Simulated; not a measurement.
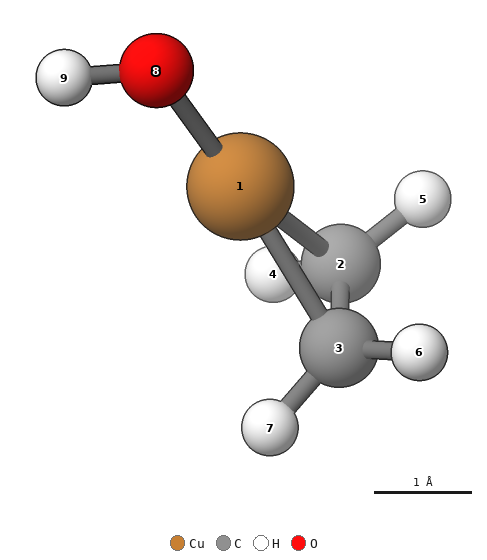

Figure 1. The input geometry (ball-and-stick view, seen at a tilt; atoms are numbered from 1 in the order of the input). Sticks mark near contacts. Bond lengths as drawn: Cu–O 1.77 Å, C–C 1.38 Å, C–Cu 2.02 Å, C–H 1.10 Å and H–O 0.96 Å.

Run report: C₂H₅CuO, single-point calculation

- system: C₂H₅CuO (Cu(C2H4)(OH))
- method: RKS wB97X/def2-SVPD

The geometry comes from this level: PBE0-D4/def2-SVP.

Input
```yaml
crystal:
  periodic: [true, true, true]
  atoms:
    - {symbol: Cu, position_ang: [-0.005956, 0.054722, -0.875808]}
    - {symbol: C, position_ang: [0.610070, 0.301669, 1.027365]}
    - {symbol: C, position_ang: [-0.694089, -0.141255, 1.008471]}
    - {symbol: H, position_ang: [1.443698, -0.392579, 1.178444]}
    - {symbol: H, position_ang: [0.846267, 1.366352, 1.130712]}
    - {symbol: H, position_ang: [-1.532311, 0.558530, 1.096222]}
    - {symbol: H, position_ang: [-0.936234, -1.200856, 1.143926]}
    - {symbol: O, position_ang: [-0.008433, 0.136704, -2.646869]}
    - {symbol: H, position_ang: [0.276998, -0.683266, -3.062453]}
basis:
  gaussian: {orbitals: def2-SVPD}
hamiltonian: {xc: {name: wB97X}, pseudopotentials: {relativity: scalar}}
```

Machine: 4 threads of Arm Neoverse N1, 45 GiB of memory available, shared host.

Launch command:
```bash
dft run in.yaml --threads 4 --pin off --events-out ev --progress --plain --max-ram 3916MiB
```

Log
```
Error: YAML parse error: error: line 2 column 3: crystal: missing field `lattice` (a structure is typed as `lattice` and `atoms`, a molecule's as `atoms` in Å alone, or read from a run's directory, `checkpoint`)
 --> <input>:2:3
  |
1 | crystal:
2 |   periodic: [true, true, true]
  |   ^ crystal: missing field `lattice` (a structure is typed as `lattice` and `atoms`, a molecule's as `atoms` in Å alone, or read from a run's directory, `checkpoint`)
3 |   atoms:
4 |     - {symbol: Cu, position_ang: [-0.005956, 0.054722, -0.875808]}
  |
```

What the run reported

- outcome: refused by the program

Diagnosis

This input holds a deliberate fault: periodic. The program refused the input: “YAML parse error: error: line 2 column 3: crystal: missing field `lattice` (a structure is typed as `lattice` and `atoms`, a molecule's as `atoms` in Å alone, or read from a run's directory, `checkpoint`) --> <input>:2:3 | 1 | crystal: 2 | periodic: [true, true, true] | ^ crystal: missing field `lattice` (a structure …”

Cost: the run behind this (9 atoms in its input) lasted 0.05 s of wall time on 4 threads of Arm Neoverse N1. The machine was shared with other jobs. The program was a development build.
